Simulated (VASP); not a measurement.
**Os under a change of volume**

How do stress and energy of Os follow a change of volume?

Calculated with VASP 6.6.1; r2SCAN; plane waves and PAW (Os), in the first sound run; inputs show where later runs differ.

## Step 1: Starting point

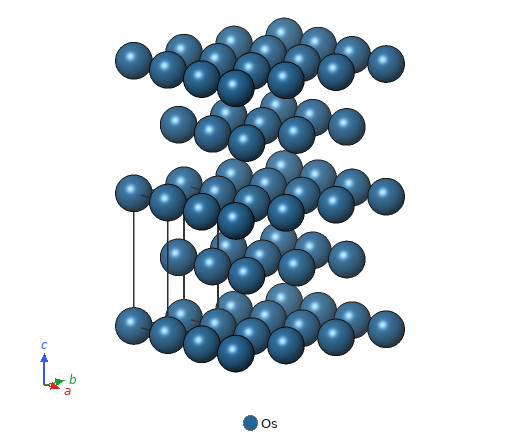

The starting structure, seen slightly off an axis (osmium blue). 3×3×2 cells are drawn. Some periodic images of atoms are drawn too.

## Step 2: Relax the crystal, r2SCAN

The series starts from the cell that this level prefers, so that zero strain is near zero stress.

Level: r2SCAN; plane waves and PAW (Os).

Contents of INCAR:

```
SYSTEM = Os
PREC = Accurate
ENCUT = 450
EDIFF = 1E-07
NELM = 120
ISMEAR = 1
SIGMA = 0.15
LREAL = .FALSE.
ALGO = Normal
METAGGA = R2SCAN
LASPH = .TRUE.
NBANDS = 14
LORBIT = 11
LWAVE = .FALSE.
LCHARG = .FALSE.
KPAR = 8
IBRION = 2
NSW = 40
ISIF = 3
EDIFFG = -0.005
POTIM = 0.4
```

Contents of POSCAR:

```
Os
1.0
    2.7400000000      0.0000000000      0.0000000000
   -1.3700000000      2.3729096064      0.0000000000
    0.0000000000      0.0000000000      4.3264600000
Os
2
Direct
    0.0000000000      0.0000000000      0.0000000000
    0.3333333333      0.6666666667      0.5000000000
```

Contents of KPOINTS:

```
Automatic mesh
0
Gamma
25 25 14
0 0 0
```

Potentials, in the order of the species: Os (PBE family, release 64).

Launch:

```console
$ mpirun -np 8 vasp_std
```

Log:

```text
[banner, memory and clock lines left out]
running    8 mpi-ranks, on    1 nodes
[...]
|                                                                             |
|           W    W    AA    RRRRR   N    N  II  N    N   GGGG   !!!           |
|           W    W   A  A   R    R  NN   N  II  NN   N  G    G  !!!           |
|           W    W  A    A  R    R  N N  N  II  N N  N  G       !!!           |
|           W WW W  AAAAAA  RRRRR   N  N N  II  N  N N  G  GGG   !            |
|           WW  WW  A    A  R   R   N   NN  II  N   NN  G    G                |
|           W    W  A    A  R    R  N    N  II  N    N   GGGG   !!!           |
|                                                                             |
|     For optimal performance we recommend to set                             |
|       NCORE = 2 up to number-of-cores-per-socket                            |
|     NCORE specifies how many cores store one orbital (NPAR=cpu/NCORE).      |
|     This setting can greatly improve the performance of VASP for DFT.       |
[...]
POSCAR, INCAR and KPOINTS ok, starting setup
[...]
entering main loop
       N       E                     dE             d eps       ncg     rms          rms(c)
DAV:   1     0.975256629750E+01    0.97526E+01   -0.72267E+03 15488   0.100E+03
DAV:   2    -0.104083922770E+03   -0.11384E+03   -0.10108E+03 15022   0.344E+02
DAV:   3    -0.108671071583E+03   -0.45871E+01   -0.44219E+01 19198   0.591E+01
DAV:   4    -0.108707500372E+03   -0.36429E-01   -0.36380E-01 15772   0.551E+00
[...]
DAV:  12    -0.106004862529E+03    0.17304E-05   -0.29474E-07 18610   0.702E-03    0.105E-03
DAV:  13    -0.106004862146E+03    0.38286E-06   -0.21760E-08  8648   0.175E-03    0.135E-04
DAV:  14    -0.106004862223E+03   -0.77220E-07   -0.37324E-09  8120   0.564E-04
   1 F= -.10600486E+03 E0= -.10600423E+03  d E =-.106005E+03
[... from here on, the cycles between the ionic steps are left out ...]
   2 F= -.10600419E+03 E0= -.10600354E+03  d E =0.673807E-03
   3 F= -.10600500E+03 E0= -.10600436E+03  d E =-.137057E-03
   4 F= -.10600500E+03 E0= -.10600436E+03  d E =-.136895E-03
   5 F= -.10600499E+03 E0= -.10600434E+03  d E =0.977185E-05
   6 F= -.10600502E+03 E0= -.10600437E+03  d E =-.184339E-04
[...]
reached required accuracy - stopping structural energy minimisation
```

Run time: 2 min. Hardware: 8 MPI ranks of Intel Xeon 6975P-C (Granite Rapids), shared host; peak memory 2.1 GiB.

Lines that name or quote the potential files are left out of all logs, and their timing lines are given in words.

Parts of OUTCAR (step 2):

```text
  Total        0.0037175      0.0037175      0.0022656     -0.0000000     -0.0000000      0.0000000
  in kB        0.2119886      0.2119886      0.1291961     -0.0000000     -0.0000000      0.0000000
  external PRESSURE =       0.1843911 kB  Pullay stress =       0.0000000 kB

 POSITION                                       TOTAL-FORCE (eV/Angst)
 -----------------------------------------------------------------------------------
      0.00000     -0.00000      4.32025         0.000000     -0.000000      0.000000
     -0.00000      1.58213      2.16013        -0.000000      0.000000      0.000000
 -----------------------------------------------------------------------------------
    total drift:                                0.000000     -0.000000     -0.000000

  FREE ENERGIE OF THE ION-ELECTRON SYSTEM (eV)
  ---------------------------------------------------
  free  energy   TOTEN  =      -106.0050175519 eV

  energy  without entropy=     -106.0030890114  energy(sigma->0) =     -106.00437471

 reached required accuracy - stopping structural energy minimisation

[... 3 further parts left out ...]
[key lines of the parts left out:]
E-fermi :   9.2010
```

This run gave:

* energy(sigma→0) of the program: -106.0044 eV
* stress, compression positive: xx, yy, zz 0.02, 0.02, 0.01 GPa
* volume: 28.096 Å³
* ionic steps: 6

## Step 3: Relax at fixed volume, r2SCAN

One member in full: the volume is scaled by 1.04, and shape and atoms relax at that volume.

Level: r2SCAN; plane waves and PAW (Os).

Changes to INCAR since step 2:

```diff
@@ -15,7 +15,7 @@
 LCHARG = .FALSE.
-KPAR = 8
+KPAR = 2
 IBRION = 2
 NSW = 40
-ISIF = 3
-EDIFFG = -0.005
+ISIF = 4
+EDIFFG = -0.004
 POTIM = 0.4
```

Contents of POSCAR:

```
Os
1.0
    2.7763917165      0.0000000000      0.0000000000
   -1.3881958583      2.4044257574      0.0000000000
    0.0000000000      0.0000000000      4.3771039197
Os
2
Direct
    0.0000000000      0.0000000000      0.0000000000
    0.3333333333      0.6666666667      0.5000000000
```

KPOINTS is that of step 2.

Launch:

```console
$ mpirun -np 2 vasp_std
```

Log:

```text
[banner, memory and clock lines left out]
running    2 mpi-ranks, on    1 nodes
[...]
[... a notice as in an earlier step ...]

 LDA part: xc-table for (None), standard interpolation
 POSCAR, INCAR and KPOINTS ok, starting setup
[...]
entering main loop
       N       E                     dE             d eps       ncg     rms          rms(c)
DAV:   1     0.665619885507E+01    0.66562E+01   -0.71795E+03 15536   0.996E+02
DAV:   2    -0.104118141486E+03   -0.11077E+03   -0.98312E+02 15064   0.339E+02
DAV:   3    -0.108787897270E+03   -0.46698E+01   -0.44858E+01 19000   0.588E+01
DAV:   4    -0.108828781309E+03   -0.40884E-01   -0.40730E-01 15894   0.588E+00
[...]
DAV:  12    -0.105948453445E+03    0.23770E-05   -0.41655E-07 18670   0.827E-03    0.120E-03
DAV:  13    -0.105948452924E+03    0.52078E-06   -0.29936E-08  8642   0.201E-03    0.326E-04
DAV:  14    -0.105948452915E+03    0.91520E-08   -0.73914E-09  8138   0.692E-04
   1 F= -.10594845E+03 E0= -.10594781E+03  d E =-.105948E+03
[...]
DAV:   4    -0.105948514188E+03   -0.29397E-05   -0.12434E-05 17416   0.386E-02    0.551E-03
DAV:   5    -0.105948514667E+03   -0.47957E-06   -0.17625E-07 14530   0.627E-03    0.959E-04
DAV:   6    -0.105948514708E+03   -0.40527E-07   -0.19898E-08  8210   0.153E-03
   2 F= -.10594851E+03 E0= -.10594786E+03  d E =-.617932E-04
 trial-energy change:   -0.000062  1 .order   -0.000060   -0.000602    0.000481
 step:   0.5576(harm=  0.5558)  dis= 0.00000  next Energy=  -105.948621 (dE=-0.168E-03)
[...]
N       E                     dE             d eps       ncg     rms          rms(c)
DAV:   1    -0.105948739300E+03   -0.22463E-03   -0.11632E-02 15208   0.841E-01    0.549E-02
DAV:   2    -0.105948642697E+03    0.96603E-04   -0.11238E-04 17708   0.131E-01    0.280E-02
DAV:   3    -0.105948621628E+03    0.21069E-04   -0.32648E-05 16708   0.466E-02    0.497E-03
DAV:   4    -0.105948621562E+03    0.65676E-07   -0.24401E-06 17350   0.171E-02    0.241E-03
DAV:   5    -0.105948621213E+03    0.34839E-06   -0.32099E-08  9566   0.274E-03    0.455E-04
DAV:   6    -0.105948621192E+03    0.21729E-07   -0.47939E-09  7634   0.774E-04
   3 F= -.10594862E+03 E0= -.10594797E+03  d E =-.168277E-03
[...]
reached required accuracy - stopping structural energy minimisation
```

It took 3.9 min on 2 MPI ranks; peak memory 0.51 GiB.

From OUTCAR (step 3):

```text
  Total       -2.8222754     -2.8222754     -2.8213150      0.0000000      0.0000000      0.0000000
  in kB     -154.7501211   -154.7501211   -154.6974612      0.0000000      0.0000000      0.0000000
  external PRESSURE =    -154.7325678 kB  Pullay stress =       0.0000000 kB

 POSITION                                       TOTAL-FORCE (eV/Angst)
 -----------------------------------------------------------------------------------
      0.00000      0.00000      4.37031        -0.000000      0.000000      0.000000
     -0.00000      1.60420      2.18516         0.000000     -0.000000     -0.000000
 -----------------------------------------------------------------------------------
    total drift:                                0.000000     -0.000000     -0.000000

  FREE ENERGIE OF THE ION-ELECTRON SYSTEM (eV)
  ---------------------------------------------------
  free  energy   TOTEN  =      -105.9486211917 eV

  energy  without entropy=     -105.9466813580  energy(sigma->0) =     -105.94797458

[... 2 parts as in an earlier step ...]

[... 2 further parts left out ...]
[key lines of the parts left out:]
E-fermi :   8.6144
```

This run gave:

| Quantity | Value |
| --- | --- |
| energy(sigma→0) of the program | -105.9480 eV |
| stress, compression positive | xx, yy, zz -15.48, -15.48, -15.47 GPa |
| ionic steps | 3 |

## Step 4: All members

The other members went through these steps as far as the tables show, with the same cutoff and, step by step, the same mesh; 8 runs are not shown. The session took 1.4 core hours (wall time by ranks) on a shared machine.

```csv
volume over the relaxed volume,volume (Å³/atom),pressure (GPa),energy above the unstrained row (meV/atom)
0.940,13.205,31.268,77.431
0.960,13.486,19.610,33.039
0.980,13.767,9.237,7.939
0.990,13.908,?,?
1,14.048,0.012,0.000
1.010,14.188,-4.208,1.863
1.020,14.329,-8.187,7.319
1.040,14.610,-15.473,28.197
1.060,14.891,-21.941,61.117
```

## Step 5: A fit to the known rows

Fitting a cubic to the 8 known rows (u: logarithm of the volume ratio) gives pressure = − 1211 u³ + 1064 u² − 434.7 u + 0.01172 in GPa; the residuals are 7.3e-4 GPa r.m.s.

At u = -0.01005 this predicts 4.489 GPa.

## Step 6: The withheld row

The calculation gives 4.490 GPa, so the prediction is 0.001 GPa too low.

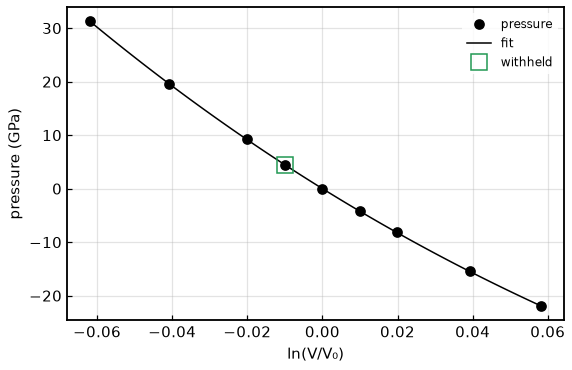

The rows, the fit and the withheld row.

A cubic of the pressure in ln(V/V₀) through all rows has the slope −B at V₀: B = 435 GPa, and its curvature gives B′ = 4.9.

## Step 7: Results

| Property | Result |
| --- | --- |
| error of the predicted pressure | -0.001 GPa |
| bulk modulus | 435 GPa |

In words: These are static values: temperature and zero-point motion are left out. In a metal the slopes also depend on mesh and smearing, which were held through the series.

[Lines on the potential files, build, host, timing and source positions are cut from VASP's logs without a mark.]

[Logs are printed without paths, hosts, clocks, repeated set-up lines and the standing remarks that a program may print on its own settings, such as how far it seeks lower states.]

[Hosts, paths, dates, database ids (printed as entryN), source tags and the programs' standing remarks are cut or masked in the printed files.]

[In band tables of VASP the shares of atoms and orbitals are scaled to a sum of 1 inside the atoms' spheres.]
